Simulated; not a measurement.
# The band structure of 1T-CdI₂ monolayer

1T-CdI₂ monolayer; a = 4.244 Å in the plane. The plot shows bands taken from a PBE calculation by the program (a plane-wave cutoff of 420 eV and 12 × 12 × 1 k-points). Zero is the top of the valence band.

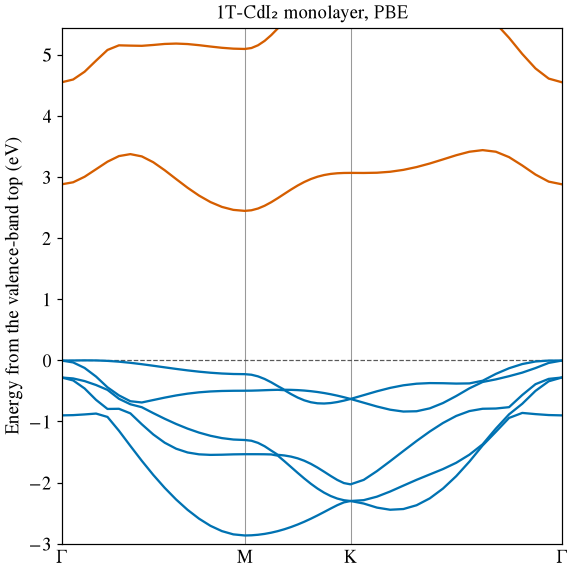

## Questions

1. Where on the path does the valence band peak?
2. Where does the lowest empty state lie?
3. Is the gap on this path direct, and how large is it?

## Answers

1. Between Γ and M (about 12 % of the way from Γ).
2. At M.
3. Indirect, 2.45 eV; the smallest vertical gap is 2.67 eV.

PBE as a rule gives too small a gap, so the measured one is probably larger. Spin–orbit coupling is left out.

The run (SCF, bands and DOS, PBE-D3(BJ), CdI2, 3 atoms, k-mesh 12×12×1, cutoff 420 eV) took 15 s on 2 threads of Intel Xeon 6975P-C (Granite Rapids), shared host.
